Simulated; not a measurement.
# Run report: EuBrCl, band-structure calculation (part 1 of 2)

The run: band-structure calculation of EuBrCl (slab, 3 atoms in the cell). Method and program: DFT PBE+D3(BJ), spin-orbit coupling, plane waves, PAW.

Figures and captions count atoms from 1; the log counts them from 0 in places.

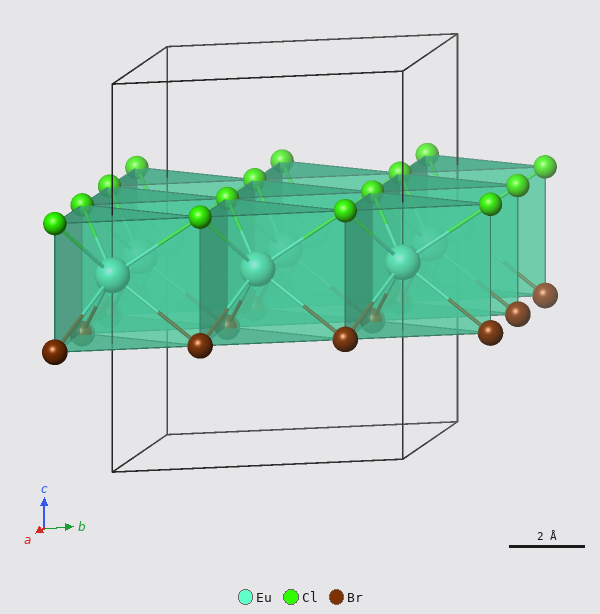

Figure 1. The structure (polyhedral view of the 2 × 2 repeat of the cell, with the vacuum cut short, seen slightly off an axis; polyhedra are completed across the faces of the cell).

### Input
```yaml
crystal:
  lattice:
    - [4.1334178771, 0.0, 0.0]
    - [-2.0667089386, 3.579644886, 0.0]
    - [0.0, 0.0, 32.0]
  atoms:
    - { symbol: Eu, position: [0.0, 0.0, 0.5024657125], spin: 7.48, spin_axis: [0.0, 0.0, 1.0] }
    - { symbol: Cl, position: [0.3333333333, 0.6666666667, 0.5530271076] }
    - { symbol: Br, position: [0.3333333333, 0.6666666667, 0.4445071799] }
  periodic: [true, true, false]
basis:
  ecutwfc: 420
kpoints:
  mp_grid: { grid: [9, 9, 1] }
  band_path:
    path:
      - [0, 0, 0]
      - [0.5, 0, 0]
      - [0.3333333333333, 0.3333333333333, 0]
      - [0, 0, 0]
    npoints: 16
hamiltonian:
  xc: pbe
  dispersion: d3bj
scf:
  occupations: { method: gaussian, width: 0.02 }
  lower_state_search: "off"
output:
  forces: true
  stress: true
  eigenvalues: true
  hubbard: { sites: [{ species: Eu, l: f }] }
  populations: true
  write_density: true
  write_potential: true
  elf: true
  volumetric_format: npy
magnetization:
  noncollinear: true
  spin_orbit: true
```

Hardware: 4 threads of Arm Neoverse V2, 24 GiB of memory available, shared host.

Launched with:
```bash
dft run input.yaml --threads 4 --pin off --max-ram 10240MiB --backend cpu --events-out ev --progress --plain --runs-dir out
```

### What the program printed
```
Warning: output.stress: scf.convergence.dr2_threshold = 1e-7 eV (the SCF's general default) is looser than the 3e-10 eV advised for a printed stress (1e-10 eV for each atom of the cell: 3). What an SCF threshold leaves in a stress goes as its square root, and in the free energy as the threshold itself, and one threshold admits the most on a small cell: of the crystals measured, under no hybrid functional and no lock of the moments, on runs that ended without the residual-converged pass, on stresses that held no estimate of that error, the worst erred by over 100 MPa in a component at 1e-7 eV an atom and by under 5 at 1e-10. Set scf.convergence.dr2_threshold to 3e-10 eV or tighter. The threshold is an SCF's pass mark: one that does not reach it within its budget of iterations ends unconverged, or closes short of it on a stop that the run arms, and scf.convergence.dr2_threshold's page says what that costs each kind of run
Eu: projections on atomic orbitals take those of the free atom [Kr 4d10] 4f7 5s2 5p6 5d0 6s2, of charge +0.00 (hamiltonian.pseudopotentials.projection_atoms); the dataset's partial waves leave at most 9.9e-4 of an orbital's norm unspanned inside its sphere
band count auto-derived: 46, from the close of a first SCF at 40 (N_el = 31.0; filled up to band 31; 40 by the electrons, moments and atoms)
Engine: dft, aarch64-unknown-linux-gnu
Pseudopotentials: kind: paw_fr
Pseudopotential: Eu, paw_fr, valence charge 17, recommended cutoff 420 eV (normal), Eu.paw#standard-fr
Pseudopotential: Cl, paw_fr, valence charge 7, recommended cutoff 420 eV (normal), Cl.paw#standard-fr
Pseudopotential: Br, paw_fr, valence charge 7, recommended cutoff 420 eV (normal), Br.paw#standard-fr
Functional definition: PBE
  parameter kappa = 0.804
  parameter beta = 0.06672455060314922
  exchange = pbe_x(kappa = kappa, mu = beta*pi^2/3)
  correlation = pbe_c(beta = beta)
Crystal: 3 atoms, lattice volume = 473.477 Å³
Basis set: ecut = 420 eV, 9107 PW (Γ), exchange–correlation on 60×60×432 points (8 copies of the dense FFT grid, shifted against one another)
Bands: 40, of which v1, the nominal top of the filled ones, is band 31 counted from 1 (30 counted from 0)
Symmetry: 3 space group operations + 3 with time reversal
Magnetic group: BNS 156.51 (UNI 1281), of the structure as read, at distance tolerance 7.8e-5 Å
k-points: 19 of 81 (time reversal used)
Projection manifold: j_resolved (fully-relativistic pseudo-atomic orbitals)
Non-local potential: Eu, projectors of the file, l = 0: 3, l = 1: 4, l = 2: 4, l = 3: 6
Non-local potential: Cl, projectors of the file, l = 0: 2, l = 1: 4, l = 2: 4
Non-local potential: Br, projectors of the file, l = 0: 2, l = 1: 4, l = 2: 4
PAW form: soft (Blöchl's): semilocal exchange-correlation on the pseudo side does not see the compensation charge
PAW one-centre angular grid: Eu, 590 points (default); XC on 64 Gauss nodes
PAW one-centre angular grid: Cl, 110 points (default); XC on 64 Gauss nodes
PAW one-centre angular grid: Br, 110 points (default); XC on 64 Gauss nodes
Initial density: superposition of atomic densities (neutral atoms: chi_scale 0, normalization atom)
Starting moments: Σ|m| = 7.48 μB on 1 of 3 sites
Initial wavefunctions: pseudopotential atomic-orbital guess
Functional: x = pbe(κ = 0.804, μ = 0.2195149727645171), c = pbe(β = 0.06672455060314922)
SCF iter   1: F=—  HF=-12643.868895 eV  |F-HF|=—  |Δ(HF+E_count)|=         —  Δρ=1.54e-1  dr2=3.59e0  dr2_m=2.58e1  ethr=3.10e-3  |M|=6.91e0 ∫|m|=7.26e0 μB  |m|>n=5.0e-1 m-floor=5.0e-1 τ_xc=3.5e-15 mc-row=5.0e-1 uncertified=1  β_m=1.00  ⟨swp⟩=9.9  Hψ=4745  notcnv=0
preconditioner: auto → none  [insulator: Δε(μ)=2.458 eV  Ē_g=8.207 eV  σ=0.020 eV  W_gap=1.00  n_scr=16 (ndim 8)  ℏωp=8.7 eV  f_vac=0.771  D(μ)=0.00/eV (n_scr^D=0)  ε∞_Penn≈2.1]
SCF iter   2: F=—  HF=-12637.843951 eV  |F-HF|=—  |Δ(HF+E_count)|=    6.02e0  Δρ=1.52e-2  dr2=2.84e-1  dr2_m=2.51e-1  ethr=3.10e-3  |M|=6.93e0 ∫|m|=7.09e0 μB  |m|>n=6.5e-1 m-floor=6.5e-1 τ_xc=7.4e-4 mc-row=6.5e-1 uncertified=3975  β_m=1.00  ⟨swp⟩=7.1  Hψ=2587  notcnv=0  defer=76
SCF iter   3: F=—  HF=-12640.109078 eV  |F-HF|=—  |Δ(HF+E_count)|=    2.27e0  Δρ=6.41e-3  dr2=1.55e-1  dr2_m=2.47e-2  ethr=9.17e-4  |M|=6.94e0 ∫|m|=7.10e0 μB  |m|>n=6.6e-1 m-floor=6.6e-1 τ_xc=1.3e-3 mc-row=6.6e-1 uncertified=4261  β_m=1.00  ⟨swp⟩=5.8  Hψ=1953  notcnv=0  defer=67
SCF iter   4: F=—  HF=-12642.676817 eV  |F-HF|=—  |Δ(HF+E_count)|=    2.57e0  Δρ=3.62e-3  dr2=1.73e-2  dr2_m=1.43e-2  ethr=4.98e-4  |M|=6.95e0 ∫|m|=7.07e0 μB  |m|>n=6.0e-1 m-floor=6.0e-1 τ_xc=2.1e-3 mc-row=6.0e-1 uncertified=10600  β_m=0.30  ⟨swp⟩=7.3  Hψ=2122  notcnv=0  defer=68
Mixer restart at iter 4: flushing history
spin-set hold released at iteration 4 (site moments contracting): the magnetisation degrees of freedom join the quasi-Newton model from the next iteration; the mixer history was flushed
SCF iter   5: F=—  HF=-12644.304154 eV  |F-HF|=—  |Δ(HF+E_count)|=    1.63e0  Δρ=3.48e-3  dr2=4.31e-2  dr2_m=4.89e-3  ethr=5.57e-5  |M|=6.95e0 ∫|m|=7.08e0 μB  |m|>n=5.9e-1 m-floor=5.9e-1 τ_xc=1.8e-3 mc-row=5.9e-1 uncertified=11220  β_m=0.65  ⟨swp⟩=7.3  Hψ=2358  notcnv=0  defer=64
SCF iter   6: F=—  HF=-12647.889382 eV  |F-HF|=—  |Δ(HF+E_count)|=    3.59e0  Δρ=1.00e-1  dr2=4.44e1  dr2_m=1.02e1  ethr=5.57e-5  |M|=4.97e0 ∫|m|=5.06e0 μB  |m|>n=5.1e-1 m-floor=5.1e-1 τ_xc=7.8e-4 mc-row=5.1e-1 uncertified=7700  β_m=0.36  ⟨swp⟩=9.8  Hψ=3605  notcnv=0  defer=117  recentre
SCF iter   7: F=—  HF=-12645.518398 eV  |F-HF|=—  |Δ(HF+E_count)|=    2.37e0  Δρ=4.84e-3  dr2=1.00e-1  dr2_m=8.15e-3  ethr=5.57e-5  |M|=6.96e0 ∫|m|=7.08e0 μB  |m|>n=5.2e-1 m-floor=5.2e-1 τ_xc=9.0e-4 mc-row=5.2e-1 uncertified=11448  β_m=0.39  ⟨swp⟩=11.4  Hψ=3673  notcnv=0  defer=81
SCF iter   8: F=—  HF=-12645.511543 eV  |F-HF|=—  |Δ(HF+E_count)|=   6.86e-3  Δρ=2.69e-3  dr2=3.77e-2  dr2_m=3.59e-3  ethr=5.57e-5  |M|=6.96e0 ∫|m|=7.08e0 μB  |m|>n=3.0e-1 m-floor=3.0e-1 τ_xc=8.3e-4 mc-row=3.0e-1 uncertified=31486  β_m=0.34  ⟨swp⟩=7.6  Hψ=2095  notcnv=0  defer=75
SCF iter   9: F=—  HF=-12645.507760 eV  |F-HF|=—  |Δ(HF+E_count)|=   3.78e-3  Δρ=1.94e-3  dr2=1.59e-2  dr2_m=2.21e-3  ethr=5.57e-5  |M|=6.96e0 ∫|m|=7.07e0 μB  |m|>n=7.7e-2 m-floor=7.8e-2 τ_xc=1.0e-3 mc-row=7.8e-2 uncertified=47693  β_m=0.67  ⟨swp⟩=7.0  Hψ=1714  notcnv=0  defer=68
SCF iter  10: F=—  HF=-12645.507124 eV  |F-HF|=—  |Δ(HF+E_count)|=   6.36e-4  Δρ=9.80e-4  dr2=4.36e-3  dr2_m=8.15e-4  ethr=5.14e-5  |M|=6.96e0 ∫|m|=7.07e0 μB  |m|>n=8.9e-2 m-floor=9.1e-2 τ_xc=1.2e-3 mc-row=9.1e-2 uncertified=44580  β_m=0.80  ⟨swp⟩=5.2  Hψ=1198  notcnv=0  defer=63
SCF iter  11: F=—  HF=-12645.507347 eV  |F-HF|=—  |Δ(HF+E_count)|=   2.23e-4  Δρ=3.34e-4  dr2=4.49e-4  dr2_m=1.21e-4  ethr=1.41e-5  |M|=6.96e0 ∫|m|=7.08e0 μB  |m|>n=1.3e-1 m-floor=1.3e-1 τ_xc=9.6e-4 mc-row=1.3e-1 uncertified=13384  β_m=0.64  ⟨swp⟩=4.7  Hψ=1571  notcnv=0  defer=66
SCF iter  12: F=—  HF=-12645.507364 eV  |F-HF|=—  |Δ(HF+E_count)|=   1.66e-5  Δρ=2.50e-4  dr2=2.08e-4  dr2_m=6.81e-5  ethr=1.45e-6  |M|=6.96e0 ∫|m|=7.08e0 μB  |m|>n=1.3e-1 m-floor=1.4e-1 τ_xc=9.6e-4 mc-row=1.4e-1 uncertified=52347  β_m=0.70  ⟨swp⟩=3.2  Hψ=1474  notcnv=0  defer=61
SCF iter  13: F=—  HF=-12645.507416 eV  |F-HF|=—  |Δ(HF+E_count)|=   5.15e-5  Δρ=8.68e-5  dr2=3.85e-5  dr2_m=5.49e-6  ethr=6.72e-7  |M|=6.96e0 ∫|m|=7.08e0 μB  |m|>n=1.3e-1 m-floor=1.3e-1 τ_xc=1.0e-3 mc-row=1.3e-1 uncertified=28450  β_m=0.59  ⟨swp⟩=3.1  Hψ=1363  notcnv=0  defer=62
SCF iter  14: F=—  HF=-12645.507500 eV  |F-HF|=—  |Δ(HF+E_count)|=   8.47e-5  Δρ=2.30e-5  dr2=3.01e-6  dr2_m=4.77e-7  ethr=1.24e-7  |M|=6.96e0 ∫|m|=7.08e0 μB  |m|>n=1.2e-1 m-floor=1.2e-1 τ_xc=1.0e-3 mc-row=1.2e-1 uncertified=51356  β_m=0.80  ⟨swp⟩=2.7  Hψ=1477  notcnv=0  defer=61
SCF iter  15: F=—  HF=-12645.507501 eV  |F-HF|=—  |Δ(HF+E_count)|=   3.04e-7  Δρ=1.84e-5  dr2=1.90e-6  dr2_m=2.48e-7  ethr=9.71e-9  |M|=6.96e0 ∫|m|=7.08e0 μB  |m|>n=7.6e-2 m-floor=7.6e-2 τ_xc=1.0e-3 mc-row=7.6e-2 uncertified=117278  β_m=0.65  ⟨swp⟩=3.0  Hψ=1635  notcnv=0  defer=61
SCF iter  16: F=—  HF=-12645.507500 eV  |F-HF|=—  |Δ(HF+E_count)|=   3.27e-7  Δρ=4.87e-6  dr2=1.40e-7  dr2_m=2.11e-8  ethr=6.13e-9  |M|=6.96e0 ∫|m|=7.08e0 μB  |m|>n=1.2e-2 m-floor=1.2e-2 τ_xc=1.0e-3 mc-row=1.2e-2 uncertified=93660  β_m=0.80  ⟨swp⟩=2.4  Hψ=1134  notcnv=0  defer=61
SCF iter  17: F=—  HF=-12645.507500 eV  |F-HF|=—  |Δ(HF+E_count)|=   1.10e-9  Δρ=3.31e-6  dr2=1.04e-7  dr2_m=9.44e-9  ethr=3.23e-10  |M|=6.96e0 ∫|m|=7.08e0 μB  |m|>n=2.2e-4 m-floor=2.5e-4 τ_xc=1.0e-3 mc-row=2.5e-4 uncertified=92674  β_m=0.65  ⟨swp⟩=40.2  Hψ=7981  notcnv=0
SCF iter  18: F=-12645.507500 eV  HF=-12645.507500 eV  |F-HF|=3.22e-8  |Δ(HF+E_count)|=   1.22e-8  Δρ=2.13e-6  dr2=3.29e-8  dr2_m=4.89e-9  ethr=3.23e-10  |M|=6.96e0 ∫|m|=7.08e0 μB  |m|>n=0.0e0 m-floor=0.0e0 τ_xc=1.0e-3 mc-row=0.0e0 uncertified=67574  ⟨swp⟩=8.2  Hψ=3621  notcnv=0
SCF 1, on 40 bands, converged in 18 iterations: F = -12645.507500 eV; the run's SCF on all bands comes behind
  greatest PAW one-centre occupation: 0.987 electrons in one spin orbital (limit 2), on the Eu atom at site 0 (counted from 0), in its partial waves of l = 0
The result of the SCF on 40 bands, without a stress, told ahead of the SCF on all bands, whose result is the run's:
SCF converged after 18 iterations
Magnetization: |M| = 6.9574 μB,  M = (+0.0000, -0.0000, +6.9574) μB
Absolute magnetization: 7.0790 μB (∫|m|, with the PAW one-centre terms)
  site 0: m = (+0.0000, -0.0000, +6.7483) μB, |m| = 6.7483 μB  (R = 1.19 Å)
  site 1: m = (-0.0000, +0.0000, -0.0205) μB, |m| = 0.0205 μB  (R = 1.19 Å)
  site 2: m = (-0.0000, +0.0000, -0.0272) μB, |m| = 0.0272 μB  (R = 1.25 Å)
Free energy (F): -12645.507500 eV
Harris-Foulkes:  -12645.507500 eV  (|F-HF|=3.22e-8)
Internal energy: -12645.507500 eV  (E = F + TS)
E sigma→0 (E₀):  -12645.507500 eV
Fermi energy:    -4.049760 eV
--- Per-component energies (eV) ---
  E_band       = -451.580231
  E_kinetic    = 646.488876
  E_local      = -40998.410288  (includes V_loc(G=0)·N_el)
  E_nonlocal   = 576.609544
  E_hartree    = 19993.656763
  E_xc         = -549.178970
  E_vxc        = -428.914622  (∫ρ·V_xc dr)
  E_paw        = -9305.621210  (= ΣΔE_a)
  E_vpaw       = -234.676808  (= ΣTr[D̂ρ^β])
  E_aug_tail   = 0.000090  (compensation charges beyond the density's cutoff)
  E_ewald      = 16991.435658
  E_disp       = -0.487963  (pairwise vdW)
  E_smearing   = -0.000000  (= −TS)
  E_closure    = 0.000000  (closes the sum)
  Σ components = -12645.507500   (vs F -12645.507500, Δ=0.00e0)
--- Forces (eV/Å), atoms counted from 1 ---
  atom   1  Eu     0.00000000    -0.00000000     0.00003133
  atom   2  Cl     0.00000000    -0.00000000    -0.00756507
  atom   3  Br     0.00000000    -0.00000000     0.00740382
  max |Σ_I F_I| component: 1.30e-4 eV/Å
--- Band table (eV; the first three rows and the last of 19) ---
  k-point 0: bands = ["-45.9489", "-42.8646", "-26.9638", "-26.2851", "-23.6487", "-22.6785", "-22.3698", "-21.4114", "-20.8015", "-20.7531", "-20.0224", "-19.8152", "-9.9706", "-9.8493", "-9.0190", "-8.9597", "-8.9321", "-8.8645", "-8.2002", "-8.1889", "-7.8302", "-7.8249", "-7.7414", "-7.6710", "-5.0151", "-4.6856", "-4.6274", "-4.5089", "-4.4549", "-4.4493", "-4.3395", "-3.0947", "-2.9253", "-2.3449", "-1.9284", "-1.8130", "-1.6821", "-1.2503", "-1.2462", "-1.0891"]
  k-point 1: bands = ["-45.9476", "-42.8627", "-26.9758", "-26.2840", "-23.6832", "-22.6968", "-22.3376", "-21.5108", "-20.7721", "-20.6298", "-20.0311", "-19.8438", "-9.8978", "-9.7788", "-9.1155", "-9.0468", "-8.9667", "-8.9010", "-8.3318", "-8.1896", "-7.9770", "-7.8244", "-7.7997", "-7.7383", "-4.9898", "-4.6995", "-4.6324", "-4.5138", "-4.4628", "-4.4318", "-4.3497", "-3.0767", "-2.7107", "-2.2990", "-1.7892", "-1.7761", "-1.6817", "-1.5090", "-1.1327", "-1.0667"]
  k-point 2: bands = ["-45.9441", "-42.8578", "-27.0063", "-26.2819", "-23.7661", "-22.7421", "-22.2510", "-21.6756", "-20.6913", "-20.4386", "-20.0497", "-19.9011", "-9.7364", "-9.6253", "-9.3689", "-9.2812", "-8.9924", "-8.9306", "-8.6070", "-8.4698", "-8.0902", "-7.9736", "-7.8185", "-7.7978", "-4.9567", "-4.7263", "-4.6494", "-4.5291", "-4.4641", "-4.4149", "-4.3697", "-3.3951", "-2.7597", "-1.6938", "-1.5048", "-1.4247", "-1.3236", "-1.2767", "-1.0627", "-0.8251"]
  k-point 18: bands = ["-45.9357", "-42.8460", "-27.1061", "-26.2627", "-23.8361", "-22.6599", "-22.2868", "-22.0443", "-20.5925", "-20.3975", "-20.0054", "-19.6985", "-9.6316", "-9.5092", "-9.4748", "-9.4452", "-9.3362", "-9.1723", "-8.9376", "-8.6870", "-8.5890", "-8.3713", "-7.9916", "-7.9502", "-4.9216", "-4.8167", "-4.6648", "-4.5689", "-4.5441", "-4.3931", "-4.3465", "-3.3627", "-2.5913", "-1.5043", "-1.0738", "-0.3889", "-0.3092", "-0.1871", "-0.1264", "-0.1058"]
Bands: 46, of which v1, the nominal top of the filled ones, is band 31 counted from 1 (30 counted from 0)
Projection manifold: j_resolved (fully-relativistic pseudo-atomic orbitals)
Initial density: handed on by an earlier stage of this run
Starting moments: Σ|m| = 7.48 μB on 1 of 3 sites; this step starts from the density that it was given
iter 1 solved again at ethr=5.97e-6 eV; its pass at ethr=3.10e-3 eV (dr2=1.85e-3 eV) is discarded
SCF iter   1: F=—  HF=-12645.507399 eV  |F-HF|=—  |Δ(HF+E_count)|=         —  Δρ=4.21e-6  dr2=1.17e-7  dr2_m=3.83e-9  ethr=5.97e-6  |M|=6.96e0 ∫|m|=7.08e0 μB  |m|>n=0.0e0 m-floor=0.0e0 τ_xc=1.0e-3 mc-row=0.0e0 uncertified=99550  β_m=0.30  ⟨swp⟩=9.3  Hψ=10133  notcnv=0  defer=15
eigensolver tolerance schedule: the retry pair's looser diagonalisation over-reported the residual by 15833.69 of it (diagonalisation noise at an unbounded share of the residual, at the tolerance the schedule requests for it); recorded, not acted on — ethr = c·dr2/N_el stays at c = 1.0e-1
preconditioner: auto → none  [insulator: Δε(μ)=0.581 eV  Ē_g=9.662 eV  σ=0.020 eV  W_gap=1.00  n_scr=16 (ndim 8)  ℏωp=8.5 eV  f_vac=0.779  D(μ)=0.00/eV (n_scr^D=0)  ε∞_Penn≈1.8]
SCF iter   2: F=—  HF=-12645.507500 eV  |F-HF|=—  |Δ(HF+E_count)|=   1.01e-4  Δρ=5.67e-6  dr2=1.68e-7  dr2_m=2.54e-8  ethr=3.77e-10  |M|=6.96e0 ∫|m|=7.08e0 μB  |m|>n=0.0e0 m-floor=0.0e0 τ_xc=1.0e-3 mc-row=0.0e0 uncertified=71634  β_m=0.30  ⟨swp⟩=6.9  Hψ=3972  notcnv=0  defer=7
iter 3 met the thresholds in force, and the SCF goes on: an eigenvalue changes by 0.31 meV, over its tolerance of 0.07 meV (output.eigenvalues, Limitations)
SCF iter   3: F=-12645.507500 eV  HF=-12645.507500 eV  |F-HF|=1.95e-8  |Δ(HF+E_count)|=   2.75e-8  Δρ=1.96e-6  dr2=2.62e-8  dr2_m=2.34e-9  ethr=3.23e-10  |M|=6.96e0 ∫|m|=7.08e0 μB  |m|>n=0.0e0 m-floor=0.0e0 τ_xc=1.0e-3 mc-row=0.0e0 uncertified=67502  β_m=0.34  ⟨swp⟩=26.5  Hψ=11166  notcnv=0
iter 4 met the thresholds in force, and the SCF goes on: an eigenvalue changes by 0.42 meV, over its tolerance of 0.07 meV (output.eigenvalues, Limitations)
SCF iter   4: F=-12645.507500 eV  HF=-12645.507500 eV  |F-HF|=8.99e-9  |Δ(HF+E_count)|=   3.64e-9  Δρ=1.47e-6  dr2=1.23e-8  dr2_m=1.56e-9  ethr=8.46e-11  |M|=6.96e0 ∫|m|=7.08e0 μB  |m|>n=0.0e0 m-floor=0.0e0 τ_xc=1.0e-3 mc-row=0.0e0 uncertified=67543  β_m=1.00  ⟨swp⟩=9.9  Hψ=5847  notcnv=0
Mixer restart at iter 4: flushing history
SCF iter   5: F=-12645.507500 eV  HF=-12645.507500 eV  |F-HF|=1.37e-7  |Δ(HF+E_count)|=   2.32e-8  Δρ=5.28e-6  dr2=1.26e-7  dr2_m=2.24e-8  ethr=3.97e-11  |M|=6.96e0 ∫|m|=7.08e0 μB  |m|>n=0.0e0 m-floor=0.0e0 τ_xc=1.0e-3 mc-row=0.0e0 uncertified=67510  β_m=1.00  ⟨swp⟩=2.1  Hψ=1447  notcnv=0  κ⁻¹=1.0e0(r=1)
SCF iter   6: F=-12645.507500 eV  HF=-12645.507500 eV  |F-HF|=1.07e-8  |Δ(HF+E_count)|=   2.34e-8  Δρ=1.34e-6  dr2=8.95e-9  dr2_m=1.54e-9  ethr=3.97e-11  |M|=6.96e0 ∫|m|=7.08e0 μB  |m|>n=0.0e0 m-floor=0.0e0 τ_xc=1.0e-3 mc-row=0.0e0 uncertified=67502  ⟨swp⟩=12.2  Hψ=7546  notcnv=0
SCF 2 converged in 6 iterations: F = -12645.507500 eV  dr2 = 8.95e-9
```

Timing: the PBE+D3(BJ) single point with spin-orbit coupling behind this (3 atoms in its input) took 3.4 min of wall time on 4 threads of Arm Neoverse V2. The machine was shared with other jobs. The program was a development build.
